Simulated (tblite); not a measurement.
# Run report: C₆H₉Cl₂OsP, saddle-point search

C₆H₉Cl₂OsP (Os(C6H6)Cl2(PH3)), computed with GFN2-xTB saddle search (eigenvector following) and harmonic vibrations, gas phase (tblite 0.8.0).

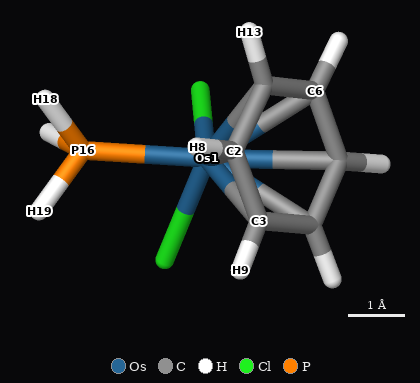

*The starting structure (stick view, seen at a tilt; atoms are numbered from 1 in the order of the input). Sticks mark near contacts.*

Bond lengths as drawn: Cl–Os 2.33 to 2.34 Å, C–C 1.40 to 1.42 Å, C–H 1.08 Å, C–Os 2.30 to 2.40 Å, H–P 1.39 Å and Os–P 2.24 Å.

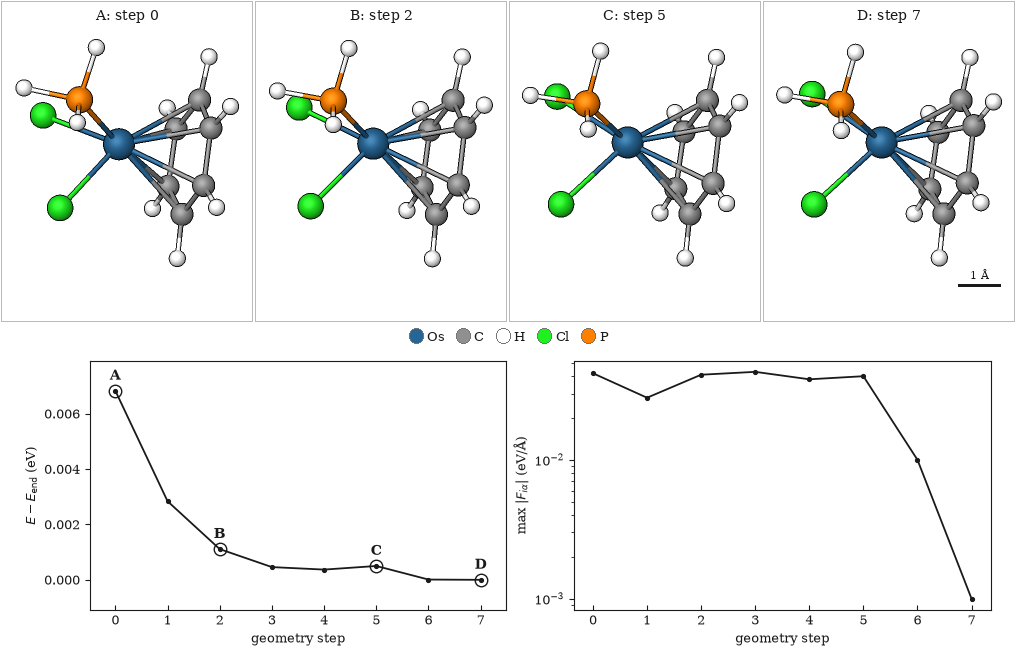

*Frames of the saddle-point search (ball-and-stick view, seen at a tilt) above the curves, on which the letters mark them (steps are counted from 0).*

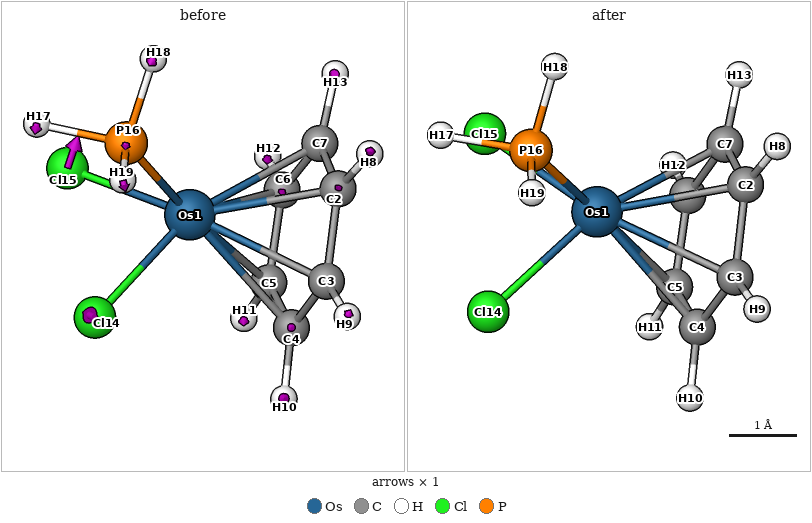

*Before (left) and after (right) the saddle-point search, at one scale (ball-and-stick view, seen at a tilt). The pink arrows give the displacements, at true length.*

The energy falls by 0.007 eV in 7 geometry steps. Largest force component: 0.042 eV/Å at the start, 0.001 eV/Å at the end. The atom that moves furthest after the best rigid fit is Cl15 (0.55 Å). Largest moves by element: Cl 0.55 Å, H 0.20 Å, P 0.12 Å, C 0.10 Å, Os 0.06 Å. Among the contacts that change: Os1–C7 2.389 → 2.352 Å, Os1–C3 2.338 → 2.365 Å, Os1–C5 2.401 → 2.380 Å, Os1–C4 2.382 → 2.363 Å. (Atoms are counted from 1 in the order of the input.)

These pictures come from the run below.

**Input**
```
{"job": {"xc": "GFN2-xTB", "basis": "xTB", "kind": "saddle"}, "charge": 0, "multiplicity": 1}
Os     0.113389     0.140491    -0.658997
C     -0.551345    -0.775230     1.346026
C      0.852586    -0.891707     1.304688
C      1.642034     0.267111     1.163939
C      1.038957     1.524633     1.071269
C     -0.370820     1.634221     1.135846
C     -1.165907     0.500049     1.326377
H     -1.153524    -1.656373     1.533169
H      1.319608    -1.859305     1.430987
H      2.720912     0.181238     1.156434
H      1.640033     2.419517     0.994406
H     -0.825106     2.616842     1.116904
H     -2.234984     0.591474     1.459602
Cl     1.796226    -0.558185    -2.134605
Cl    -0.332383     1.837463    -2.185144
P     -0.891605    -1.198279    -2.147902
H     -1.015148    -0.724487    -3.444913
H     -2.214517    -1.609174    -1.994962
H     -0.368405    -2.440298    -2.473125
```

The first line tells a small driver script what to run in tblite; the rest is the geometry in Å.

Command:
```bash
OMP_NUM_THREADS=1 python <driver script> task.json out
```

**Output**
```
step      E/eV     max force
  0    -882.38281   0.0526
  1    -882.38680   0.0405
  2    -882.38853   0.0495
  3    -882.38918   0.0516
  4    -882.38927   0.0473
  5    -882.38914   0.0430
  6    -882.38963   0.0124
  7    -882.38964   0.0017
lowest wavenumbers (cm-1): -15.0 51.5 82.6 91.0 101.3 109.8
```

**Trajectory as extended XYZ (Å, eV, eV/Å), 8 frames, from step=0 to step=7**
```
19
Properties=species:S:1:pos:R:3:forces:R:3 step=0 energy=-882.38281
Os    0.1134    0.1405   -0.6590    0.0290  -0.0080  -0.0140
C    -0.5513   -0.7752    1.3460   -0.0010   0.0070   0.0260
C     0.8526   -0.8917    1.3047    0.0150  -0.0040  -0.0040
C     1.6420    0.2671    1.1639   -0.0210   0.0030  -0.0060
C     1.0390    1.5246    1.0713   -0.0210  -0.0180   0.0230
C    -0.3708    1.6342    1.1358   -0.0050  -0.0220  -0.0070
C    -1.1659    0.5000    1.3264    0.0220   0.0140  -0.0140
H    -1.1535   -1.6564    1.5332   -0.0130  -0.0010  -0.0140
H     1.3196   -1.8593    1.4310    0.0160   0.0120  -0.0070
H     2.7209    0.1812    1.1564    0.0090   0.0040   0.0270
H     1.6400    2.4195    0.9944    0.0280   0.0040  -0.0060
H    -0.8251    2.6168    1.1169   -0.0150   0.0000  -0.0040
H    -2.2350    0.5915    1.4596   -0.0090   0.0080   0.0080
Cl    1.7962   -0.5582   -2.1346    0.0350  -0.0240  -0.0310
Cl   -0.3324    1.8375   -2.1851   -0.0420  -0.0260   0.0150
P    -0.8916   -1.1983   -2.1479   -0.0310   0.0190  -0.0080
H    -1.0151   -0.7245   -3.4449    0.0100   0.0070  -0.0110
H    -2.2145   -1.6092   -1.9950   -0.0140   0.0040  -0.0150
H    -0.3684   -2.4403   -2.4731    0.0070   0.0230   0.0390
19
Properties=species:S:1:pos:R:3:forces:R:3 step=1 energy=-882.38680
Os    0.1070    0.1483   -0.6548    0.0190   0.0040  -0.0220
C    -0.5564   -0.7708    1.3441   -0.0010   0.0050   0.0170
C     0.8478   -0.8973    1.3094    0.0070  -0.0010  -0.0020
C     1.6448    0.2550    1.1702   -0.0110   0.0010  -0.0030
C     1.0519    1.5187    1.0771   -0.0150  -0.0110   0.0110
C    -0.3564    1.6373    1.1315    0.0000  -0.0110  -0.0020
C    -1.1616    0.5083    1.3199    0.0130   0.0050  -0.0090
H    -1.1666   -1.6477    1.5263   -0.0060   0.0000  -0.0060
H     1.3087   -1.8677    1.4361    0.0090   0.0070  -0.0030
H     2.7233    0.1623    1.1719    0.0030   0.0020   0.0140
H     1.6624    2.4079    1.0043    0.0140   0.0000  -0.0040
H    -0.8057    2.6225    1.1095   -0.0080  -0.0010  -0.0020
H    -2.2304    0.6092    1.4500   -0.0030   0.0040   0.0050
Cl    1.7780   -0.5106   -2.1696    0.0150  -0.0130  -0.0130
Cl   -0.4314    1.8302   -2.1728   -0.0230  -0.0280   0.0180
P    -0.8782   -1.2029   -2.1473   -0.0160   0.0140  -0.0110
H    -0.9799   -0.7433   -3.4510    0.0080   0.0010  -0.0020
H    -2.2055   -1.6091   -2.0107   -0.0060   0.0050  -0.0110
H    -0.3519   -2.4504   -2.4440    0.0000   0.0170   0.0250
19
Properties=species:S:1:pos:R:3:forces:R:3 step=2 energy=-882.38853
Os    0.0988    0.1562   -0.6502    0.0130   0.0140  -0.0370
C    -0.5650   -0.7647    1.3480   -0.0030   0.0060   0.0130
C     0.8389   -0.9040    1.3156    0.0020   0.0030  -0.0050
C     1.6446    0.2396    1.1689   -0.0070   0.0000   0.0000
C     1.0636    1.5110    1.0767   -0.0120  -0.0070   0.0040
C    -0.3422    1.6417    1.1310    0.0050  -0.0020   0.0020
C    -1.1587    0.5191    1.3199    0.0090  -0.0050  -0.0080
H    -1.1837   -1.6359    1.5293   -0.0010   0.0020  -0.0030
H     1.2917   -1.8780    1.4437    0.0040   0.0060  -0.0020
H     2.7225    0.1380    1.1714    0.0000   0.0020   0.0070
H     1.6843    2.3932    1.0033    0.0040  -0.0030  -0.0020
H    -0.7843    2.6304    1.1082   -0.0040  -0.0030  -0.0010
H    -2.2266    0.6309    1.4500    0.0020   0.0010   0.0020
Cl    1.7646   -0.4551   -2.1972   -0.0010  -0.0040   0.0030
Cl   -0.5300    1.8222   -2.1582   -0.0060  -0.0410   0.0270
P    -0.8603   -1.2086   -2.1495   -0.0080   0.0140  -0.0130
H    -0.9425   -0.7612   -3.4585    0.0050  -0.0040   0.0060
H    -2.1896   -1.6165   -2.0303    0.0020   0.0050  -0.0070
H    -0.3262   -2.4584   -2.4221   -0.0040   0.0150   0.0150
19
Properties=species:S:1:pos:R:3:forces:R:3 step=3 energy=-882.38918
Os    0.0897    0.1619   -0.6471    0.0070   0.0180  -0.0360
C    -0.5774   -0.7559    1.3559   -0.0030   0.0060   0.0120
C     0.8255   -0.9111    1.3215   -0.0010   0.0080  -0.0090
C     1.6414    0.2218    1.1603   -0.0080  -0.0010   0.0000
C     1.0741    1.5022    1.0715   -0.0100  -0.0040   0.0020
C    -0.3279    1.6485    1.1362    0.0090   0.0000   0.0000
C    -1.1568    0.5335    1.3264    0.0090  -0.0110  -0.0100
H    -1.2055   -1.6200    1.5395    0.0020   0.0050  -0.0010
H     1.2685   -1.8893    1.4513    0.0000   0.0070  -0.0020
H     2.7184    0.1091    1.1564   -0.0040   0.0020   0.0030
H     1.7062    2.3760    0.9930   -0.0030  -0.0060   0.0000
H    -0.7607    2.6415    1.1160    0.0000  -0.0050   0.0000
H    -2.2230    0.6579    1.4601    0.0060  -0.0010  -0.0010
Cl    1.7610   -0.3933   -2.2124   -0.0120   0.0010   0.0090
Cl   -0.6276    1.8066   -2.1433    0.0050  -0.0430   0.0280
P    -0.8397   -1.2157   -2.1551   -0.0040   0.0120  -0.0020
H    -0.9089   -0.7763   -3.4667    0.0040  -0.0010   0.0020
H    -2.1669   -1.6357   -2.0519    0.0050   0.0050  -0.0020
H    -0.2903   -2.4620   -2.4116   -0.0040   0.0080   0.0070
19
Properties=species:S:1:pos:R:3:forces:R:3 step=4 energy=-882.38927
Os    0.0803    0.1682   -0.6436    0.0100   0.0140  -0.0370
C    -0.5921   -0.7458    1.3634   -0.0010   0.0070   0.0100
C     0.8096   -0.9186    1.3266   -0.0040   0.0100  -0.0100
C     1.6373    0.2019    1.1517   -0.0070   0.0000   0.0020
C     1.0857    1.4923    1.0667   -0.0110  -0.0050   0.0000
C    -0.3118    1.6560    1.1392    0.0110   0.0010   0.0030
C    -1.1552    0.5495    1.3294    0.0080  -0.0110  -0.0080
H    -1.2305   -1.6016    1.5501    0.0050   0.0070  -0.0010
H     1.2409   -1.9018    1.4584   -0.0020   0.0080  -0.0020
H     2.7131    0.0765    1.1413   -0.0090   0.0020   0.0020
H     1.7302    2.3568    0.9848   -0.0060  -0.0080   0.0000
H    -0.7338    2.6537    1.1209    0.0020  -0.0070   0.0000
H    -2.2195    0.6880    1.4646    0.0090  -0.0020  -0.0020
Cl    1.7569   -0.3227   -2.2273   -0.0220   0.0030   0.0120
Cl   -0.7241    1.7872   -2.1258    0.0110  -0.0380   0.0260
P    -0.8173   -1.2241   -2.1584    0.0020   0.0070   0.0140
H    -0.8885   -0.7866   -3.4694    0.0020   0.0040  -0.0130
H    -2.1370   -1.6688   -2.0616    0.0030   0.0060   0.0000
H    -0.2443   -2.4603   -2.4110   -0.0010   0.0020   0.0030
19
Properties=species:S:1:pos:R:3:forces:R:3 step=5 energy=-882.38914
Os    0.0699    0.1740   -0.6371    0.0040  -0.0010  -0.0270
C    -0.6024   -0.7375    1.3725    0.0020   0.0020   0.0060
C     0.7978   -0.9232    1.3260   -0.0050   0.0010  -0.0060
C     1.6334    0.1883    1.1395   -0.0040   0.0050  -0.0020
C     1.0930    1.4860    1.0634   -0.0040  -0.0010   0.0040
C    -0.3001    1.6624    1.1481    0.0100   0.0030  -0.0020
C    -1.1533    0.5616    1.3377    0.0010  -0.0060  -0.0050
H    -1.2474   -1.5872    1.5632    0.0010   0.0010   0.0000
H     1.2210   -1.9099    1.4562   -0.0010   0.0010  -0.0010
H     2.7078    0.0535    1.1190   -0.0050   0.0010   0.0020
H     1.7461    2.3435    0.9781   -0.0020  -0.0010   0.0010
H    -0.7143    2.6634    1.1352    0.0010  -0.0020  -0.0010
H    -2.2154    0.7103    1.4777    0.0020  -0.0010  -0.0010
Cl    1.7355   -0.2754   -2.2454    0.0090   0.0040   0.0130
Cl   -0.8065    1.7640   -2.1098    0.0040  -0.0260   0.0120
P    -0.7943   -1.2296   -2.1630   -0.0040   0.0160  -0.0350
H    -0.8330   -0.8051   -3.4820   -0.0090  -0.0130   0.0400
H    -2.1190   -1.6678   -2.0923    0.0120   0.0000   0.0010
H    -0.2188   -2.4714   -2.3872   -0.0130   0.0180   0.0020
19
Properties=species:S:1:pos:R:3:forces:R:3 step=6 energy=-882.38963
Os    0.0670    0.1755   -0.6370    0.0010   0.0040  -0.0100
C    -0.6155   -0.7274    1.3745    0.0000   0.0020   0.0030
C     0.7833   -0.9288    1.3282   -0.0030   0.0020  -0.0030
C     1.6295    0.1721    1.1349   -0.0010   0.0030   0.0010
C     1.1034    1.4783    1.0636   -0.0010  -0.0030   0.0000
C    -0.2850    1.6702    1.1506    0.0010   0.0000   0.0010
C    -1.1514    0.5766    1.3340    0.0030  -0.0020  -0.0020
H    -1.2699   -1.5697    1.5660    0.0010   0.0020   0.0000
H     1.1957   -1.9199    1.4605   -0.0010   0.0020   0.0000
H     2.7024    0.0262    1.1119   -0.0020   0.0000   0.0000
H     1.7673    2.3276    0.9790   -0.0020  -0.0020   0.0000
H    -0.6894    2.6751    1.1389    0.0010  -0.0020   0.0000
H    -2.2123    0.7373    1.4706    0.0020   0.0000  -0.0010
Cl    1.7406   -0.2111   -2.2525   -0.0060   0.0010   0.0050
Cl   -0.8815    1.7339   -2.0980    0.0050  -0.0090   0.0070
P    -0.7772   -1.2377   -2.1637   -0.0030  -0.0050  -0.0050
H    -0.8434   -0.8054   -3.4771   -0.0010  -0.0030   0.0050
H    -2.0888   -1.7096   -2.0794    0.0100   0.0030  -0.0010
H    -0.1748   -2.4632   -2.4048   -0.0050   0.0080   0.0010
19
Properties=species:S:1:pos:R:3:forces:R:3 step=7 energy=-882.38964
Os    0.0685    0.1746   -0.6373    0.0000   0.0000   0.0010
C    -0.6133   -0.7289    1.3740    0.0000   0.0000   0.0000
C     0.7856   -0.9278    1.3279    0.0000   0.0000   0.0000
C     1.6302    0.1748    1.1362    0.0000   0.0000   0.0000
C     1.1020    1.4796    1.0643    0.0000   0.0000   0.0000
C    -0.2870    1.6690    1.1496    0.0000   0.0000   0.0000
C    -1.1515    0.5742    1.3332    0.0000   0.0000   0.0000
H    -1.2663   -1.5722    1.5652    0.0000   0.0000   0.0000
H     1.1996   -1.9182    1.4600    0.0000   0.0000   0.0000
H     2.7033    0.0306    1.1143    0.0000   0.0000   0.0000
H     1.7643    2.3301    0.9802    0.0000   0.0000   0.0000
H    -0.6930    2.6732    1.1373    0.0000   0.0000   0.0000
H    -2.2126    0.7331    1.4692    0.0000   0.0000   0.0000
Cl    1.7412   -0.2203   -2.2502    0.0010   0.0000   0.0000
Cl   -0.8705    1.7350   -2.0999   -0.0010   0.0010  -0.0010
P    -0.7801   -1.2360   -2.1636    0.0000   0.0000  -0.0010
H    -0.8454   -0.8042   -3.4769    0.0000   0.0000   0.0000
H    -2.0928   -1.7034   -2.0789   -0.0010   0.0000   0.0000
H    -0.1822   -2.4632   -2.4046    0.0000  -0.0010   0.0000
```

**Results in brief**

| quantity | value |
| --- | --- |
| outcome | converged |
| total energy | −882.3896 eV |
| point group | C1 |
| hardware | 1 CPU thread, shared host |
| wall time | 15 s |
| peak memory | 0.18 GiB |

Hardware: one thread of Arm Neoverse N1. The machine was shared with other jobs.
